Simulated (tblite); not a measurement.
**Geometry relaxation of C$_{6}$H$_{14}$SSi$_{2}$**

- system: C$_{6}$H$_{14}$SSi$_{2}$
- method: GFN2-xTB geometry optimisation, gas phase (tblite 0.8.0)

It belongs to a series of runs on one base structure; here: S inserted into a Si-Si bond.

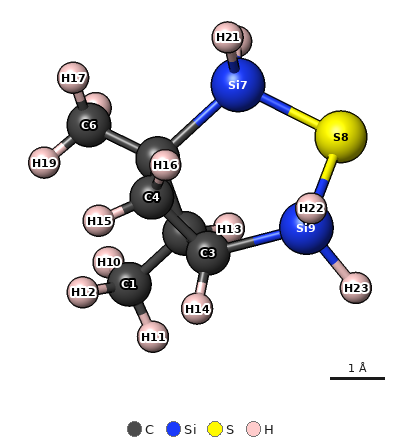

Figure 1. The starting structure (ball-and-stick view, seen at a tilt; atoms are numbered from 1 in the order of the input). Bond lengths as drawn: C–C 1.52 to 1.59 Å, C–H 1.09 to 1.12 Å, C–Si 1.94 to 2.02 Å, H–Si 1.48 to 1.49 Å and S–Si 2.14 to 2.15 Å.

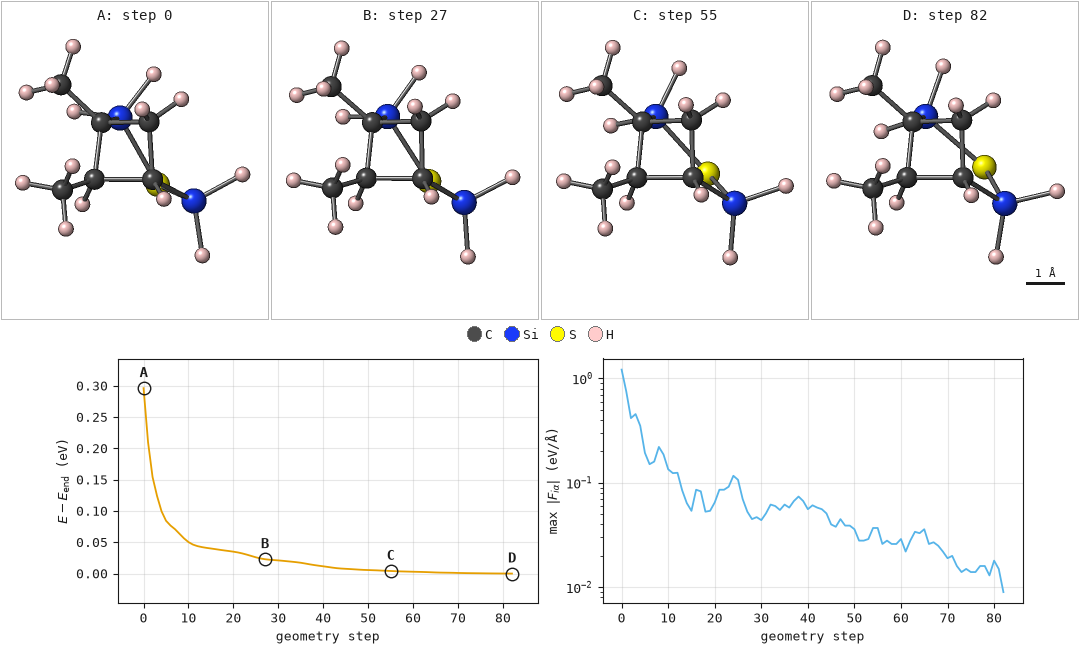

Figure 2. Frames of the relaxation (ball-and-stick view, seen at a tilt) above the curves, on which the letters mark them (steps are counted from 0).

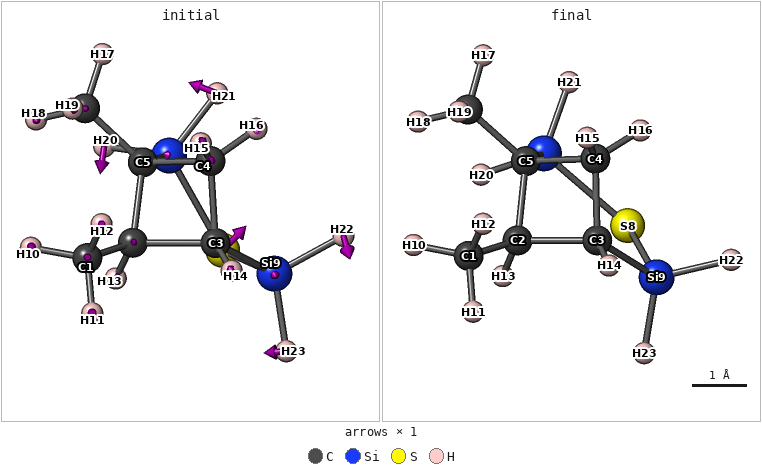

Figure 3. Before (left) and after (right) the relaxation, at one scale (ball-and-stick view, seen at a tilt). The pink arrows give the displacements, at true length. The atom that moves furthest after the best rigid fit is S8 (0.66 Å). By element the largest moves are S 0.66 Å, H 0.59 Å, Si 0.15 Å, C 0.12 Å. Among the contacts that change: C5–Si7 2.021 → 1.905 Å, C3–Si9 1.938 → 1.896 Å, C2–C5 1.590 → 1.551 Å, C2–C3 1.582 → 1.544 Å. Among the angles that change: Si7–S8–Si9 96.9° → 104.1°, H22–Si9–H23 109.8° → 113.5°, C3–Si9–S8 110.2° → 107.7°. After 82 geometry steps the energy has fallen by 0.296 eV. The largest force component goes from 1.2 to 0.009 eV/Å. (Atoms are counted from 1 in the order of the input.)

These pictures come from the run below.

### Input file
```
{"job": {"kind": "relax", "xc": "GFN2-xTB", "basis": "xTB"}, "charge": 0, "multiplicity": 1}
C     -0.623500    -0.231600    -2.256700
C      0.128200     0.199200    -1.012900
C      1.009100    -0.945200    -0.368200
C     -0.175100    -1.214300     0.594300
C     -0.656800     0.240700     0.369000
C     -2.163100     0.467200     0.359300
Si     0.232000     1.492200     1.683800
S      2.327300     1.664900     1.269900
Si     2.611400    -0.329900     0.531900
H     -1.346200     0.548900    -2.547800
H      0.057800    -0.385700    -3.091200
H     -1.192400    -1.162000    -2.102800
H      0.665700     1.118100    -1.250200
H      1.252400    -1.779700    -1.033600
H     -0.872900    -1.973400     0.222800
H      0.068400    -1.513700     1.641600
H     -2.585000     0.334800     1.364800
H     -2.411900     1.469900     0.013500
H     -2.668000    -0.238400    -0.293200
H     -0.379900     2.835000     1.586200
H      0.044200     0.948900     3.057900
H      2.919000    -1.217400     1.673200
H      3.754600    -0.301600    -0.401700
```

The first line tells a small driver script what to run in tblite; the rest is the geometry in Å.

Run as:
```bash
OMP_NUM_THREADS=1 python <driver script> task.json out
```

### What the program printed
```
step      E/eV     max force
  0    -727.33944    1.457
  1    -727.42595    1.003
  2    -727.48134    0.541
  3    -727.51171    0.593
  4    -727.53617    0.446
  5    -727.55131    0.238
  6    -727.55896    0.165
  7    -727.56479    0.231
  8    -727.57213    0.278
  9    -727.57943    0.212
 10    -727.58540    0.200
 11    -727.58940    0.126
 12    -727.59183    0.127
 13    -727.59340    0.086
 14    -727.59461    0.076
 15    -727.59562    0.072
 16    -727.59666    0.092
 17    -727.59774    0.088
 18    -727.59875    0.064
 19    -727.59969    0.068
 20    -727.60070    0.092
 21    -727.60194    0.117
 22    -727.60353    0.112
 23    -727.60546    0.100
 24    -727.60759    0.131
 25    -727.60970    0.125
 26    -727.61149    0.104
 27    -727.61274    0.065
 28    -727.61352    0.057
 29    -727.61409    0.055
 30    -727.61465    0.048
 31    -727.61530    0.060
 32    -727.61601    0.071
 33    -727.61672    0.070
 34    -727.61749    0.072
 35    -727.61842    0.084
 36    -727.61963    0.084
 37    -727.62094    0.078
 38    -727.62210    0.084
 39    -727.62312    0.073
 40    -727.62408    0.073
 41    -727.62508    0.075
 42    -727.62614    0.066
 43    -727.62704    0.067
 44    -727.62765    0.060
 45    -727.62807    0.052
 46    -727.62848    0.040
 47    -727.62894    0.046
 48    -727.62941    0.043
 49    -727.62980    0.043
 50    -727.63005    0.038
 51    -727.63030    0.031
 52    -727.63056    0.032
 53    -727.63093    0.031
 54    -727.63121    0.040
 55    -727.63157    0.040
 56    -727.63187    0.033
 57    -727.63215    0.032
 58    -727.63236    0.035
 59    -727.63256    0.031
 60    -727.63275    0.032
 61    -727.63292    0.028
 62    -727.63310    0.038
 63    -727.63333    0.046
 64    -727.63361    0.051
 65    -727.63390    0.052
 66    -727.63411    0.031
 67    -727.63423    0.035
 68    -727.63434    0.026
 69    -727.63446    0.023
 70    -727.63471    0.023
 71    -727.63483    0.026
 72    -727.63498    0.023
 73    -727.63506    0.018
 74    -727.63515    0.020
 75    -727.63523    0.021
 76    -727.63532    0.021
 77    -727.63541    0.022
 78    -727.63548    0.020
 79    -727.63554    0.015
 80    -727.63559    0.020
 81    -727.63563    0.016
 82    -727.63566    0.009
```

### Trajectory as extended XYZ (Å, eV, eV/Å), 5 of the 83 frames kept, from step=0 to step=82
```
23
Properties=species:S:1:pos:R:3:forces:R:3 step=0 energy=-727.33944
C    -0.6235   -0.2316   -2.2567   -0.7680  -0.0370   0.0810
C     0.1282    0.1992   -1.0129    0.3840  -0.3740   1.1200
C     1.0091   -0.9452   -0.3682   -0.4330   0.5090   0.1060
C    -0.1751   -1.2143    0.5943    0.3930   0.0740   0.7600
C    -0.6568    0.2407    0.3690    0.7280   0.2190  -0.0280
C    -2.1631    0.4672    0.3593    0.0310  -0.0030   0.1510
Si    0.2320    1.4922    1.6838   -1.2150  -0.6480  -0.4770
S     2.3273    1.6649    1.2699   -0.0350   0.0420  -0.0490
Si    2.6114   -0.3299    0.5319   -0.1010  -0.6950  -0.4670
H    -1.3462    0.5489   -2.5478    0.2800  -0.2660   0.0910
H     0.0578   -0.3857   -3.0912    0.0640   0.0170   0.0940
H    -1.1924   -1.1620   -2.1028    0.2790   0.3130   0.0040
H     0.6657    1.1181   -1.2502    0.0950   0.0960   0.0420
H     1.2524   -1.7797   -1.0336   -0.0700   0.1640   0.0170
H    -0.8729   -1.9734    0.2228    0.0790   0.2590  -0.1200
H     0.0684   -1.5137    1.6416   -0.0400   0.2650  -0.5790
H    -2.5850    0.3348    1.3648    0.2240   0.0830  -0.2390
H    -2.4119    1.4699    0.0135    0.0830  -0.0120   0.0730
H    -2.6680   -0.2384   -0.2932    0.0210  -0.1180  -0.1070
H    -0.3799    2.8350    1.5862    0.3000  -0.3310  -0.0450
H     0.0442    0.9489    3.0579    0.1020   0.1130  -0.4530
H     2.9190   -1.2174    1.6732   -0.1160   0.1980  -0.1930
H     3.7546   -0.3016   -0.4017   -0.2840   0.1300   0.2190
23
Properties=species:S:1:pos:R:3:forces:R:3 step=20 energy=-727.60070
C    -0.6213   -0.1984   -2.1868   -0.0120   0.0100   0.0140
C     0.1597    0.2174   -0.9504   -0.0080  -0.0350   0.0170
C     0.9876   -0.9454   -0.3619    0.0200   0.0080   0.0000
C    -0.1489   -1.1950    0.6445    0.0040   0.0070  -0.0070
C    -0.6362    0.2442    0.3826    0.0110   0.0080  -0.0170
C    -2.1421    0.4480    0.3275    0.0100  -0.0210  -0.0130
Si    0.1546    1.4500    1.6297    0.0380   0.0260   0.0150
S     2.2626    1.6092    1.2282   -0.0570  -0.0650   0.0320
Si    2.5958   -0.3854    0.4769    0.0300   0.0320   0.0310
H    -1.3348    0.5714   -2.4757    0.0020  -0.0240   0.0190
H     0.0629   -0.3574   -3.0203   -0.0090   0.0170   0.0390
H    -1.1562   -1.1292   -2.0057   -0.0160   0.0470  -0.0570
H     0.7197    1.1318   -1.1781   -0.0440  -0.0300   0.0050
H     1.1726   -1.7612   -1.0627   -0.0120  -0.0250   0.0100
H    -0.8637   -1.9371    0.2852   -0.0030  -0.0070   0.0000
H     0.1286   -1.4651    1.6665    0.0050   0.0600  -0.0310
H    -2.5701    0.3222    1.3217    0.0170  -0.0080  -0.0350
H    -2.3843    1.4525   -0.0167    0.0170  -0.0420  -0.0090
H    -2.6156   -0.2705   -0.3385   -0.0210   0.0060  -0.0020
H    -0.3445    2.8081    1.4874    0.0030   0.0370  -0.0120
H    -0.0292    0.9084    2.9747   -0.0010   0.0250   0.0350
H     2.8802   -1.2506    1.6191    0.0290  -0.0220  -0.0080
H     3.7175   -0.2410   -0.4371   -0.0020  -0.0040  -0.0250
23
Properties=species:S:1:pos:R:3:forces:R:3 step=41 energy=-727.62508
C    -0.6130   -0.1523   -2.1828   -0.0050   0.0070  -0.0210
C     0.1667    0.2067   -0.9297   -0.0010  -0.0100   0.0150
C     0.9747   -0.9719   -0.3435    0.0350   0.0030   0.0110
C    -0.1387   -1.1827    0.6968    0.0290  -0.0020  -0.0130
C    -0.6411    0.2420    0.3941    0.0230   0.0150   0.0560
C    -2.1487    0.3997    0.3073   -0.0010   0.0040  -0.0060
Si    0.1194    1.4851    1.6232   -0.0100   0.0390   0.0610
S     2.2612    1.4647    1.4101   -0.0170  -0.0280   0.0230
Si    2.6168   -0.4351    0.4493    0.0130  -0.0070  -0.0210
H    -1.3217    0.6331   -2.4321   -0.0320   0.0390  -0.0040
H     0.0699   -0.2666   -3.0218    0.0450  -0.0170  -0.0160
H    -1.1586   -1.0847   -2.0621    0.0100  -0.0210   0.0270
H     0.7461    1.1147   -1.1352   -0.0280  -0.0280  -0.0050
H     1.1129   -1.8047   -1.0361    0.0300   0.0170   0.0230
H    -0.8569   -1.9472    0.3954    0.0110   0.0080   0.0070
H     0.1740   -1.3925    1.7221   -0.0170  -0.0140  -0.0140
H    -2.5935    0.2915    1.2945    0.0050  -0.0070   0.0170
H    -2.4150    1.3819   -0.0750   -0.0010   0.0300  -0.0160
H    -2.5845   -0.3545   -0.3438   -0.0410  -0.0080  -0.0110
H    -0.2739    2.8631    1.3508    0.0200  -0.0410  -0.0300
H    -0.1988    1.0792    2.9929   -0.0010   0.0020  -0.0360
H     3.0449   -1.3910    1.4716   -0.0420   0.0380  -0.0490
H     3.6528   -0.1517   -0.5361   -0.0270  -0.0160   0.0020
23
Properties=species:S:1:pos:R:3:forces:R:3 step=62 energy=-727.63310
C    -0.5994   -0.1433   -2.1806   -0.0170  -0.0100   0.0060
C     0.1621    0.2071   -0.9131   -0.0050   0.0010  -0.0060
C     0.9721   -0.9728   -0.3344    0.0050   0.0100  -0.0080
C    -0.1336   -1.1891    0.7110   -0.0010   0.0020  -0.0030
C    -0.6463    0.2320    0.4110   -0.0030   0.0000  -0.0170
C    -2.1552    0.3883    0.3228    0.0030   0.0030  -0.0120
Si    0.1078    1.4963    1.6209    0.0000  -0.0050  -0.0020
S     2.2547    1.3315    1.6021   -0.0140  -0.0160   0.0000
Si    2.6218   -0.4438    0.4315    0.0200   0.0280   0.0170
H    -1.3115    0.6393   -2.4354    0.0160   0.0040   0.0010
H     0.1021   -0.2511   -3.0074   -0.0200   0.0040   0.0130
H    -1.1397   -1.0807   -2.0715    0.0000  -0.0090   0.0130
H     0.7373    1.1196   -1.1069    0.0100  -0.0030  -0.0090
H     1.1116   -1.8011   -1.0307   -0.0080  -0.0130   0.0010
H    -0.8461   -1.9595    0.4133   -0.0130   0.0020   0.0100
H     0.1847   -1.3940    1.7352   -0.0060  -0.0160  -0.0090
H    -2.5984    0.2975    1.3134    0.0060  -0.0030  -0.0250
H    -2.4178    1.3655   -0.0774    0.0020   0.0070   0.0150
H    -2.5971   -0.3731   -0.3174    0.0010  -0.0030   0.0100
H    -0.1810    2.8599    1.1932    0.0020   0.0080   0.0020
H    -0.3345    1.2113    2.9824   -0.0010   0.0040   0.0090
H     3.1271   -1.4620    1.3468    0.0030   0.0020  -0.0150
H     3.5745   -0.0507   -0.5986    0.0190   0.0040   0.0090
23
Properties=species:S:1:pos:R:3:forces:R:3 step=82 energy=-727.63566
C    -0.6106   -0.1537   -2.1695    0.0040  -0.0020  -0.0010
C     0.1639    0.2052   -0.9125    0.0020   0.0000  -0.0020
C     0.9778   -0.9722   -0.3340    0.0050   0.0050  -0.0050
C    -0.1316   -1.1923    0.7078    0.0070  -0.0020  -0.0050
C    -0.6428    0.2302    0.4125    0.0020   0.0000   0.0000
C    -2.1510    0.3896    0.3225   -0.0030  -0.0010   0.0010
Si    0.1046    1.5010    1.6186   -0.0080   0.0020   0.0020
S     2.2334    1.2187    1.7528    0.0080  -0.0050   0.0000
Si    2.6292   -0.4389    0.4302   -0.0070   0.0020   0.0040
H    -1.3169    0.6328   -2.4274    0.0000  -0.0010   0.0020
H     0.0811   -0.2768   -3.0014    0.0010  -0.0040  -0.0040
H    -1.1566   -1.0854   -2.0420    0.0000  -0.0030  -0.0040
H     0.7371    1.1173   -1.1155    0.0010  -0.0030   0.0010
H     1.1204   -1.8011   -1.0299   -0.0060   0.0040   0.0020
H    -0.8446   -1.9594    0.4022   -0.0060   0.0020   0.0070
H     0.1814   -1.4062    1.7312    0.0050   0.0010  -0.0010
H    -2.5966    0.2881    1.3101    0.0010  -0.0010   0.0090
H    -2.4108    1.3725   -0.0649   -0.0030   0.0040  -0.0020
H    -2.5947   -0.3646   -0.3245   -0.0010   0.0000  -0.0080
H    -0.1011    2.8544    1.1125    0.0070   0.0040   0.0010
H    -0.4189    1.3108    2.9672   -0.0010  -0.0060   0.0000
H     3.1956   -1.5023    1.2524    0.0020   0.0070  -0.0020
H     3.5470    0.0592   -0.5883   -0.0080  -0.0030   0.0030
```

### Key numbers

| quantity | value |
| --- | --- |
| outcome | converged |
| total energy | −727.6357 eV |
| hardware | 1 CPU thread, shared host |
| wall time | 1.8 s |
| peak memory | 0.18 GiB |

Hardware used: one thread of Arm Neoverse N1. The machine was shared with other jobs.
